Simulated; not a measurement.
BNH$_{2}$F$_{2}$: molecular dynamics (part 1 of 5)

The run: molecular dynamics of BNH$_{2}$F$_{2}$. Method and program: RKS B3LYP-D4/def2-SVP.

It belongs to a series of runs on one base structure; here: dynamics from the last frame of an earlier run.

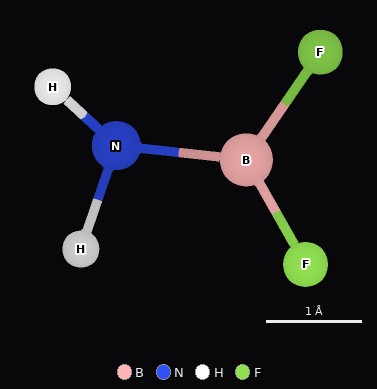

The input geometry (ball-and-stick view, seen on its broad side). Bond lengths as drawn: B–F 1.35 to 1.38 Å, B–N 1.44 Å and H–N 1.07 to 1.16 Å.

Input
```yaml
crystal:
  periodic: [false, false, false]
  atoms:
    - { symbol: B, position_ang: [0.039254, -0.010621, 0.099459] }
    - { symbol: "N", position_ang: [-0.09796, -0.008176, 1.534305] }
    - { symbol: H, position_ang: [-0.6357, 0.774915, 2.021442] }
    - { symbol: H, position_ang: [1.009303, 0.08198, 1.85229] }
    - { symbol: F, position_ang: [1.154759, 0.144576, -0.640911] }
    - { symbol: F, position_ang: [-1.124693, -0.17797, -0.617098] }
basis:
  gaussian: { orbitals: def2-SVP }
hamiltonian:
  xc: b3lyp
  dispersion: d4
md:
  timestep: 0.5
  n_steps: 250
  ensemble: nvt_langevin
  temperature: 200.0
  initial_velocities: maxwell_boltzmann
  seed: 262203
  friction: 0.05
  temperature_schedule:
    - { n_steps: 62, end_temperature: 200.0 }
    - { n_steps: 188, end_temperature: 50.0 }
```

Hardware: 1 thread of Arm Neoverse V1, 24 GiB of memory available, shared host.

Command:
```bash
dft run input.yaml --threads 1 --pin off --max-ram 2048MiB --backend cpu --events-out ev --progress --plain --runs-dir out
```

What the program printed
```
Engine: dft, aarch64-unknown-linux-gnu
Functional definition: B3LYP
  parameter a0 = 0.2
  parameter ax = 0.72
  parameter ac = 0.81
  exchange = (1 - a0 - ax)*slater_x + ax*b88_x + a0*exact_x
  correlation = (1 - ac)*vwn_rpa_c + ac*lyp_c
717 factors; integrals over basis functions are off by at most 4.5e-4 eV
mean field evaluation 1: about -7624.6806 eV, gradient 5.7e1 eV
mean field evaluation 2: about -7617.1280 eV, gradient 8.2e1 eV
mean field evaluation 4: about -7630.6145 eV, gradient 3.5e0 eV
mean field evaluation 8: about -7630.6320 eV, gradient 1.3e-2 eV
mean field -7630.63202214 eV, -280.4205545854 hartree, gradient 3.9e-5 eV, S^2 0.000000; 0 other end points of the search recorded, 0 dependent functions left out
the calculation of the forces begins
reference -7630.63220543 eV, -280.4205613212 hartree; 16, 16 occupied and 50, 50 virtual orbitals, 717 factors
md step     0: t =     0.00 fs  T =   166.7 K (target 200.0 K)  F+E_penalty+E_count = -7630.74197849 eV  E_kin = 0.129260 eV  (23 SCF iters)
these checks for a lower state are left out or cut short: starts, cluster_reference, orbital_swaps, neighbouring_geometries, increment
717 factors; integrals over basis functions are off by at most 4.5e-4 eV
mean field evaluation 16: about -7630.6360 eV, gradient 9.9e-4 eV
mean field -7630.63595051 eV, -280.4206989504 hartree, gradient 5.4e-5 eV, S^2 0.000000; 0 other end points of the search recorded, 0 dependent functions left out
the calculation of the forces begins
reference -7630.63613378 eV, -280.4207056855 hartree; 16, 16 occupied and 50, 50 virtual orbitals, 717 factors
md step     1: t =     0.50 fs  T =   192.5 K (target 200.0 K)  F+E_penalty+E_count = -7630.74588117 eV  E_kin = 0.149260 eV  (25 SCF iters)
[... from here on the SCF iterations and repeated set-up lines of each step are left out, up to the last step ...]
md step     2: t =     1.00 fs  T =   253.5 K (target 200.0 K)  F+E_penalty+E_count = -7630.78878147 eV  E_kin = 0.196613 eV  (25 SCF iters)
md step     3: t =     1.50 fs  T =   332.9 K (target 200.0 K)  F+E_penalty+E_count = -7630.86729641 eV  E_kin = 0.258207 eV  (25 SCF iters, 3 dispersion substeps)
md step     4: t =     2.00 fs  T =   414.7 K (target 200.0 K)  F+E_penalty+E_count = -7630.96267038 eV  E_kin = 0.321609 eV  (24 SCF iters, 3 dispersion substeps)
md step     5: t =     2.50 fs  T =   507.9 K (target 200.0 K)  F+E_penalty+E_count = -7631.05045219 eV  E_kin = 0.393885 eV  (24 SCF iters, 3 dispersion substeps)
md step     6: t =     3.00 fs  T =   577.8 K (target 200.0 K)  F+E_penalty+E_count = -7631.10612149 eV  E_kin = 0.448150 eV  (24 SCF iters, 3 dispersion substeps)
md step     7: t =     3.50 fs  T =   513.7 K (target 200.0 K)  F+E_penalty+E_count = -7631.10606548 eV  E_kin = 0.398423 eV  (24 SCF iters, 3 dispersion substeps)
md step     8: t =     4.00 fs  T =   422.1 K (target 200.0 K)  F+E_penalty+E_count = -7631.05154199 eV  E_kin = 0.327340 eV  (24 SCF iters, 3 dispersion substeps)
md step     9: t =     4.50 fs  T =   304.3 K (target 200.0 K)  F+E_penalty+E_count = -7630.97114016 eV  E_kin = 0.235968 eV  (23 SCF iters, 3 dispersion substeps)
md step    10: t =     5.00 fs  T =   196.2 K (target 200.0 K)  F+E_penalty+E_count = -7630.92081411 eV  E_kin = 0.152172 eV  (23 SCF iters, 3 dispersion substeps)
md step    11: t =     5.50 fs  T =   193.6 K (target 200.0 K)  F+E_penalty+E_count = -7630.93895652 eV  E_kin = 0.150124 eV  (25 SCF iters, 3 dispersion substeps)
md step    12: t =     6.00 fs  T =   303.5 K (target 200.0 K)  F+E_penalty+E_count = -7631.02277103 eV  E_kin = 0.235356 eV  (24 SCF iters, 3 dispersion substeps)
md step    13: t =     6.50 fs  T =   444.5 K (target 200.0 K)  F+E_penalty+E_count = -7631.12990095 eV  E_kin = 0.344773 eV  (24 SCF iters, 3 dispersion substeps)
md step    14: t =     7.00 fs  T =   501.2 K (target 200.0 K)  F+E_penalty+E_count = -7631.20857531 eV  E_kin = 0.388713 eV  (24 SCF iters, 3 dispersion substeps)
md step    15: t =     7.50 fs  T =   533.8 K (target 200.0 K)  F+E_penalty+E_count = -7631.24106264 eV  E_kin = 0.413994 eV  (24 SCF iters, 3 dispersion substeps)
md step    16: t =     8.00 fs  T =   452.0 K (target 200.0 K)  F+E_penalty+E_count = -7631.23334702 eV  E_kin = 0.350583 eV  (24 SCF iters, 3 dispersion substeps)
md step    17: t =     8.50 fs  T =   391.9 K (target 200.0 K)  F+E_penalty+E_count = -7631.20004269 eV  E_kin = 0.303974 eV  (25 SCF iters, 3 dispersion substeps)
md step    18: t =     9.00 fs  T =   321.7 K (target 200.0 K)  F+E_penalty+E_count = -7631.15866379 eV  E_kin = 0.249512 eV  (25 SCF iters, 3 dispersion substeps)
md step    19: t =     9.50 fs  T =   256.8 K (target 200.0 K)  F+E_penalty+E_count = -7631.13301163 eV  E_kin = 0.199158 eV  (24 SCF iters, 3 dispersion substeps)
md step    20: t =    10.00 fs  T =   287.1 K (target 200.0 K)  F+E_penalty+E_count = -7631.13471211 eV  E_kin = 0.222670 eV  (25 SCF iters, 3 dispersion substeps)
md step    21: t =    10.50 fs  T =   332.1 K (target 200.0 K)  F+E_penalty+E_count = -7631.16644678 eV  E_kin = 0.257588 eV  (24 SCF iters, 3 dispersion substeps)
md step    22: t =    11.00 fs  T =   400.1 K (target 200.0 K)  F+E_penalty+E_count = -7631.22882820 eV  E_kin = 0.310312 eV  (24 SCF iters, 3 dispersion substeps)
md step    23: t =    11.50 fs  T =   512.3 K (target 200.0 K)  F+E_penalty+E_count = -7631.30506546 eV  E_kin = 0.397293 eV  (24 SCF iters, 3 dispersion substeps)
md step    24: t =    12.00 fs  T =   549.7 K (target 200.0 K)  F+E_penalty+E_count = -7631.37487785 eV  E_kin = 0.426359 eV  (24 SCF iters, 3 dispersion substeps)
md step    25: t =    12.50 fs  T =   680.5 K (target 200.0 K)  F+E_penalty+E_count = -7631.42235968 eV  E_kin = 0.527766 eV  (24 SCF iters, 3 dispersion substeps)
md step    26: t =    13.00 fs  T =   699.8 K (target 200.0 K)  F+E_penalty+E_count = -7631.43155440 eV  E_kin = 0.542720 eV  (24 SCF iters, 3 dispersion substeps)
md step    27: t =    13.50 fs  T =   678.0 K (target 200.0 K)  F+E_penalty+E_count = -7631.39352114 eV  E_kin = 0.525845 eV  (24 SCF iters, 3 dispersion substeps)
md step    28: t =    14.00 fs  T =   609.3 K (target 200.0 K)  F+E_penalty+E_count = -7631.32958060 eV  E_kin = 0.472572 eV  (24 SCF iters, 3 dispersion substeps)
md step    29: t =    14.50 fs  T =   520.9 K (target 200.0 K)  F+E_penalty+E_count = -7631.28920357 eV  E_kin = 0.403958 eV  (24 SCF iters, 3 dispersion substeps)
md step    30: t =    15.00 fs  T =   563.7 K (target 200.0 K)  F+E_penalty+E_count = -7631.30775365 eV  E_kin = 0.437156 eV  (24 SCF iters, 3 dispersion substeps)
md step    31: t =    15.50 fs  T =   625.1 K (target 200.0 K)  F+E_penalty+E_count = -7631.37281601 eV  E_kin = 0.484834 eV  (24 SCF iters, 3 dispersion substeps)
md step    32: t =    16.00 fs  T =   727.5 K (target 200.0 K)  F+E_penalty+E_count = -7631.43853826 eV  E_kin = 0.564225 eV  (23 SCF iters, 3 dispersion substeps)
md step    33: t =    16.50 fs  T =   739.0 K (target 200.0 K)  F+E_penalty+E_count = -7631.46830913 eV  E_kin = 0.573123 eV  (24 SCF iters, 3 dispersion substeps)
md step    34: t =    17.00 fs  T =   702.9 K (target 200.0 K)  F+E_penalty+E_count = -7631.45642807 eV  E_kin = 0.545172 eV  (23 SCF iters, 3 dispersion substeps)
md step    35: t =    17.50 fs  T =   660.3 K (target 200.0 K)  F+E_penalty+E_count = -7631.41372139 eV  E_kin = 0.512103 eV  (24 SCF iters, 3 dispersion substeps)
md step    36: t =    18.00 fs  T =   571.9 K (target 200.0 K)  F+E_penalty+E_count = -7631.35430182 eV  E_kin = 0.443521 eV  (24 SCF iters, 3 dispersion substeps)
md step    37: t =    18.50 fs  T =   496.2 K (target 200.0 K)  F+E_penalty+E_count = -7631.29390973 eV  E_kin = 0.384800 eV  (24 SCF iters, 3 dispersion substeps)
md step    38: t =    19.00 fs  T =   406.9 K (target 200.0 K)  F+E_penalty+E_count = -7631.24769338 eV  E_kin = 0.315596 eV  (24 SCF iters, 3 dispersion substeps)
md step    39: t =    19.50 fs  T =   330.2 K (target 200.0 K)  F+E_penalty+E_count = -7631.23370043 eV  E_kin = 0.256128 eV  (24 SCF iters, 3 dispersion substeps)
md step    40: t =    20.00 fs  T =   376.6 K (target 200.0 K)  F+E_penalty+E_count = -7631.25919200 eV  E_kin = 0.292072 eV  (23 SCF iters, 3 dispersion substeps)
md step    41: t =    20.50 fs  T =   391.4 K (target 200.0 K)  F+E_penalty+E_count = -7631.31163933 eV  E_kin = 0.303520 eV  (25 SCF iters, 3 dispersion substeps)
md step    42: t =    21.00 fs  T =   413.9 K (target 200.0 K)  F+E_penalty+E_count = -7631.37195199 eV  E_kin = 0.321013 eV  (25 SCF iters, 3 dispersion substeps)
md step    43: t =    21.50 fs  T =   424.1 K (target 200.0 K)  F+E_penalty+E_count = -7631.42552236 eV  E_kin = 0.328880 eV  (25 SCF iters, 3 dispersion substeps)
md step    44: t =    22.00 fs  T =   461.8 K (target 200.0 K)  F+E_penalty+E_count = -7631.45819651 eV  E_kin = 0.358140 eV  (23 SCF iters, 3 dispersion substeps)
md step    45: t =    22.50 fs  T =   506.3 K (target 200.0 K)  F+E_penalty+E_count = -7631.46323884 eV  E_kin = 0.392672 eV  (23 SCF iters, 3 dispersion substeps)
md step    46: t =    23.00 fs  T =   457.4 K (target 200.0 K)  F+E_penalty+E_count = -7631.44457551 eV  E_kin = 0.354703 eV  (23 SCF iters, 3 dispersion substeps)
md step    47: t =    23.50 fs  T =   404.4 K (target 200.0 K)  F+E_penalty+E_count = -7631.42150860 eV  E_kin = 0.313611 eV  (24 SCF iters, 3 dispersion substeps)
md step    48: t =    24.00 fs  T =   427.3 K (target 200.0 K)  F+E_penalty+E_count = -7631.41244033 eV  E_kin = 0.331390 eV  (24 SCF iters, 3 dispersion substeps)
md step    49: t =    24.50 fs  T =   422.8 K (target 200.0 K)  F+E_penalty+E_count = -7631.42595320 eV  E_kin = 0.327869 eV  (24 SCF iters, 3 dispersion substeps)
md step    50: t =    25.00 fs  T =   457.6 K (target 200.0 K)  F+E_penalty+E_count = -7631.46040556 eV  E_kin = 0.354892 eV  (24 SCF iters, 3 dispersion substeps)
md step    51: t =    25.50 fs  T =   493.1 K (target 200.0 K)  F+E_penalty+E_count = -7631.49983670 eV  E_kin = 0.382440 eV  (23 SCF iters, 3 dispersion substeps)
md step    52: t =    26.00 fs  T =   497.1 K (target 200.0 K)  F+E_penalty+E_count = -7631.52794875 eV  E_kin = 0.385499 eV  (23 SCF iters, 3 dispersion substeps)
md step    53: t =    26.50 fs  T =   472.8 K (target 200.0 K)  F+E_penalty+E_count = -7631.53550264 eV  E_kin = 0.366691 eV  (23 SCF iters, 3 dispersion substeps)
md step    54: t =    27.00 fs  T =   427.2 K (target 200.0 K)  F+E_penalty+E_count = -7631.52802569 eV  E_kin = 0.331308 eV  (24 SCF iters, 3 dispersion substeps)
md step    55: t =    27.50 fs  T =   356.0 K (target 200.0 K)  F+E_penalty+E_count = -7631.51514354 eV  E_kin = 0.276135 eV  (23 SCF iters, 3 dispersion substeps)
md step    56: t =    28.00 fs  T =   312.4 K (target 200.0 K)  F+E_penalty+E_count = -7631.50583934 eV  E_kin = 0.242310 eV  (24 SCF iters, 3 dispersion substeps)
md step    57: t =    28.50 fs  T =   313.3 K (target 200.0 K)  F+E_penalty+E_count = -7631.50207352 eV  E_kin = 0.242995 eV  (25 SCF iters, 3 dispersion substeps)
md step    58: t =    29.00 fs  T =   302.6 K (target 200.0 K)  F+E_penalty+E_count = -7631.50250589 eV  E_kin = 0.234699 eV  (23 SCF iters, 3 dispersion substeps)
md step    59: t =    29.50 fs  T =   319.6 K (target 200.0 K)  F+E_penalty+E_count = -7631.50857600 eV  E_kin = 0.247831 eV  (24 SCF iters, 3 dispersion substeps)
md step    60: t =    30.00 fs  T =   316.3 K (target 200.0 K)  F+E_penalty+E_count = -7631.51665969 eV  E_kin = 0.245278 eV  (24 SCF iters, 3 dispersion substeps)
md step    61: t =    30.50 fs  T =   315.4 K (target 200.0 K)  F+E_penalty+E_count = -7631.52141952 eV  E_kin = 0.244593 eV  (24 SCF iters, 3 dispersion substeps)
md step    62: t =    31.00 fs  T =   322.2 K (target 200.0 K)  F+E_penalty+E_count = -7631.51658581 eV  E_kin = 0.249898 eV  (24 SCF iters, 3 dispersion substeps)
md step    63: t =    31.50 fs  T =   284.4 K (target 199.6 K)  F+E_penalty+E_count = -7631.49923620 eV  E_kin = 0.220584 eV  (25 SCF iters, 3 dispersion substeps)
md step    64: t =    32.00 fs  T =   254.8 K (target 198.8 K)  F+E_penalty+E_count = -7631.47728084 eV  E_kin = 0.197622 eV  (25 SCF iters, 3 dispersion substeps)
md step    65: t =    32.50 fs  T =   207.5 K (target 198.0 K)  F+E_penalty+E_count = -7631.46167719 eV  E_kin = 0.160913 eV  (25 SCF iters, 3 dispersion substeps)
md step    66: t =    33.00 fs  T =   213.3 K (target 197.2 K)  F+E_penalty+E_count = -7631.45515013 eV  E_kin = 0.165462 eV  (25 SCF iters, 3 dispersion substeps)
md step    67: t =    33.50 fs  T =   189.9 K (target 196.4 K)  F+E_penalty+E_count = -7631.45302832 eV  E_kin = 0.147310 eV  (25 SCF iters, 3 dispersion substeps)
md step    68: t =    34.00 fs  T =   191.4 K (target 195.6 K)  F+E_penalty+E_count = -7631.45503746 eV  E_kin = 0.148414 eV  (25 SCF iters, 3 dispersion substeps)
md step    69: t =    34.50 fs  T =   221.9 K (target 194.8 K)  F+E_penalty+E_count = -7631.46275373 eV  E_kin = 0.172081 eV  (24 SCF iters, 3 dispersion substeps)
md step    70: t =    35.00 fs  T =   248.9 K (target 194.0 K)  F+E_penalty+E_count = -7631.47052832 eV  E_kin = 0.193002 eV  (24 SCF iters, 3 dispersion substeps)
md step    71: t =    35.50 fs  T =   207.9 K (target 193.2 K)  F+E_penalty+E_count = -7631.47103100 eV  E_kin = 0.161223 eV  (24 SCF iters, 3 dispersion substeps)
md step    72: t =    36.00 fs  T =   233.5 K (target 192.4 K)  F+E_penalty+E_count = -7631.46668955 eV  E_kin = 0.181075 eV  (24 SCF iters, 3 dispersion substeps)
md step    73: t =    36.50 fs  T =   224.4 K (target 191.6 K)  F+E_penalty+E_count = -7631.45975756 eV  E_kin = 0.174007 eV  (25 SCF iters, 3 dispersion substeps)
md step    74: t =    37.00 fs  T =   237.1 K (target 190.8 K)  F+E_penalty+E_count = -7631.45066256 eV  E_kin = 0.183905 eV  (25 SCF iters, 3 dispersion substeps)
md step    75: t =    37.50 fs  T =   238.4 K (target 190.0 K)  F+E_penalty+E_count = -7631.44131205 eV  E_kin = 0.184859 eV  (25 SCF iters, 3 dispersion substeps)
md step    76: t =    38.00 fs  T =   255.1 K (target 189.2 K)  F+E_penalty+E_count = -7631.43755964 eV  E_kin = 0.197843 eV  (25 SCF iters, 3 dispersion substeps)
md step    77: t =    38.50 fs  T =   269.8 K (target 188.4 K)  F+E_penalty+E_count = -7631.44255944 eV  E_kin = 0.209276 eV  (25 SCF iters, 3 dispersion substeps)
md step    78: t =    39.00 fs  T =   227.6 K (target 187.6 K)  F+E_penalty+E_count = -7631.45270394 eV  E_kin = 0.176535 eV  (25 SCF iters, 3 dispersion substeps)
md step    79: t =    39.50 fs  T =   245.1 K (target 186.8 K)  F+E_penalty+E_count = -7631.46612328 eV  E_kin = 0.190094 eV  (25 SCF iters, 3 dispersion substeps)
md step    80: t =    40.00 fs  T =   241.2 K (target 186.0 K)  F+E_penalty+E_count = -7631.48104030 eV  E_kin = 0.187058 eV  (24 SCF iters, 3 dispersion substeps)
md step    81: t =    40.50 fs  T =   243.7 K (target 185.2 K)  F+E_penalty+E_count = -7631.49318447 eV  E_kin = 0.189007 eV  (25 SCF iters, 3 dispersion substeps)
md step    82: t =    41.00 fs  T =   234.2 K (target 184.4 K)  F+E_penalty+E_count = -7631.50014027 eV  E_kin = 0.181619 eV  (25 SCF iters, 3 dispersion substeps)
md step    83: t =    41.50 fs  T =   236.0 K (target 183.6 K)  F+E_penalty+E_count = -7631.50182353 eV  E_kin = 0.183024 eV  (24 SCF iters, 3 dispersion substeps)
md step    84: t =    42.00 fs  T =   203.4 K (target 182.8 K)  F+E_penalty+E_count = -7631.50267080 eV  E_kin = 0.157777 eV  (25 SCF iters, 3 dispersion substeps)
md step    85: t =    42.50 fs  T =   230.8 K (target 182.0 K)  F+E_penalty+E_count = -7631.50373330 eV  E_kin = 0.179034 eV  (24 SCF iters, 3 dispersion substeps)
md step    86: t =    43.00 fs  T =   203.9 K (target 181.2 K)  F+E_penalty+E_count = -7631.50338563 eV  E_kin = 0.158098 eV  (23 SCF iters, 3 dispersion substeps)
md step    87: t =    43.50 fs  T =   216.4 K (target 180.5 K)  F+E_penalty+E_count = -7631.50497719 eV  E_kin = 0.167825 eV  (24 SCF iters, 3 dispersion substeps)
md step    88: t =    44.00 fs  T =   248.7 K (target 179.7 K)  F+E_penalty+E_count = -7631.50879819 eV  E_kin = 0.192887 eV  (25 SCF iters, 3 dispersion substeps)
md step    89: t =    44.50 fs  T =   267.3 K (target 178.9 K)  F+E_penalty+E_count = -7631.51102898 eV  E_kin = 0.207342 eV  (25 SCF iters, 3 dispersion substeps)
md step    90: t =    45.00 fs  T =   250.7 K (target 178.1 K)  F+E_penalty+E_count = -7631.51123123 eV  E_kin = 0.194396 eV  (25 SCF iters, 3 dispersion substeps)
md step    91: t =    45.50 fs  T =   238.8 K (target 177.3 K)  F+E_penalty+E_count = -7631.50584740 eV  E_kin = 0.185217 eV  (24 SCF iters, 3 dispersion substeps)
md step    92: t =    46.00 fs  T =   182.2 K (target 176.5 K)  F+E_penalty+E_count = -7631.49425185 eV  E_kin = 0.141286 eV  (25 SCF iters, 3 dispersion substeps)
md step    93: t =    46.50 fs  T =   152.4 K (target 175.7 K)  F+E_penalty+E_count = -7631.48511751 eV  E_kin = 0.118217 eV  (25 SCF iters, 3 dispersion substeps)
md step    94: t =    47.00 fs  T =   171.3 K (target 174.9 K)  F+E_penalty+E_count = -7631.48276998 eV  E_kin = 0.132864 eV  (25 SCF iters, 3 dispersion substeps)
md step    95: t =    47.50 fs  T =   179.0 K (target 174.1 K)  F+E_penalty+E_count = -7631.48643012 eV  E_kin = 0.138792 eV  (24 SCF iters, 3 dispersion substeps)
md step    96: t =    48.00 fs  T =   208.4 K (target 173.3 K)  F+E_penalty+E_count = -7631.49171716 eV  E_kin = 0.161652 eV  (24 SCF iters, 3 dispersion substeps)
md step    97: t =    48.50 fs  T =   202.5 K (target 172.5 K)  F+E_penalty+E_count = -7631.49618993 eV  E_kin = 0.157039 eV  (24 SCF iters, 3 dispersion substeps)
md step    98: t =    49.00 fs  T =   184.1 K (target 171.7 K)  F+E_penalty+E_count = -7631.49948069 eV  E_kin = 0.142761 eV  (25 SCF iters, 3 dispersion substeps)
md step    99: t =    49.50 fs  T =   178.4 K (target 170.9 K)  F+E_penalty+E_count = -7631.49945818 eV  E_kin = 0.138332 eV  (24 SCF iters, 3 dispersion substeps)
md step   100: t =    50.00 fs  T =   188.5 K (target 170.1 K)  F+E_penalty+E_count = -7631.49527601 eV  E_kin = 0.146185 eV  (23 SCF iters, 3 dispersion substeps)
md step   101: t =    50.50 fs  T =   196.5 K (target 169.3 K)  F+E_penalty+E_count = -7631.48830578 eV  E_kin = 0.152383 eV  (25 SCF iters, 3 dispersion substeps)
md step   102: t =    51.00 fs  T =   172.6 K (target 168.5 K)  F+E_penalty+E_count = -7631.48189274 eV  E_kin = 0.133824 eV  (25 SCF iters, 3 dispersion substeps)
md step   103: t =    51.50 fs  T =   159.8 K (target 167.7 K)  F+E_penalty+E_count = -7631.47977982 eV  E_kin = 0.123954 eV  (25 SCF iters, 3 dispersion substeps)
md step   104: t =    52.00 fs  T =   181.0 K (target 166.9 K)  F+E_penalty+E_count = -7631.48231978 eV  E_kin = 0.140384 eV  (24 SCF iters, 3 dispersion substeps)
md step   105: t =    52.50 fs  T =   198.2 K (target 166.1 K)  F+E_penalty+E_count = -7631.48885717 eV  E_kin = 0.153687 eV  (24 SCF iters, 3 dispersion substeps)
md step   106: t =    53.00 fs  T =   225.3 K (target 165.3 K)  F+E_penalty+E_count = -7631.49898779 eV  E_kin = 0.174704 eV  (25 SCF iters, 3 dispersion substeps)
md step   107: t =    53.50 fs  T =   236.8 K (target 164.5 K)  F+E_penalty+E_count = -7631.50728899 eV  E_kin = 0.183614 eV  (25 SCF iters, 3 dispersion substeps)
md step   108: t =    54.00 fs  T =   224.2 K (target 163.7 K)  F+E_penalty+E_count = -7631.51023513 eV  E_kin = 0.173904 eV  (25 SCF iters, 3 dispersion substeps)
md step   109: t =    54.50 fs  T =   231.3 K (target 162.9 K)  F+E_penalty+E_count = -7631.50668931 eV  E_kin = 0.179385 eV  (25 SCF iters, 3 dispersion substeps)
md step   110: t =    55.00 fs  T =   220.4 K (target 162.1 K)  F+E_penalty+E_count = -7631.49660180 eV  E_kin = 0.170926 eV  (25 SCF iters, 3 dispersion substeps)
md step   111: t =    55.50 fs  T =   191.7 K (target 161.3 K)  F+E_penalty+E_count = -7631.48380846 eV  E_kin = 0.148648 eV  (25 SCF iters, 3 dispersion substeps)
md step   112: t =    56.00 fs  T =   200.9 K (target 160.5 K)  F+E_penalty+E_count = -7631.47260410 eV  E_kin = 0.155819 eV  (25 SCF iters, 3 dispersion substeps)
md step   113: t =    56.50 fs  T =   193.5 K (target 159.7 K)  F+E_penalty+E_count = -7631.46721469 eV  E_kin = 0.150098 eV  (25 SCF iters, 3 dispersion substeps)
md step   114: t =    57.00 fs  T =   162.7 K (target 158.9 K)  F+E_penalty+E_count = -7631.46790511 eV  E_kin = 0.126166 eV  (25 SCF iters, 3 dispersion substeps)
md step   115: t =    57.50 fs  T =   159.8 K (target 158.1 K)  F+E_penalty+E_count = -7631.47497332 eV  E_kin = 0.123899 eV  (25 SCF iters, 3 dispersion substeps)
md step   116: t =    58.00 fs  T =   156.1 K (target 157.3 K)  F+E_penalty+E_count = -7631.48723094 eV  E_kin = 0.121032 eV  (25 SCF iters, 3 dispersion substeps)
```

Cost: the B3LYP-D4/def2-SVP dynamics run behind this (6 atoms in its input) took 6.4 min of wall time on one thread of Arm Neoverse V1. The machine was shared, and the program was a development build.
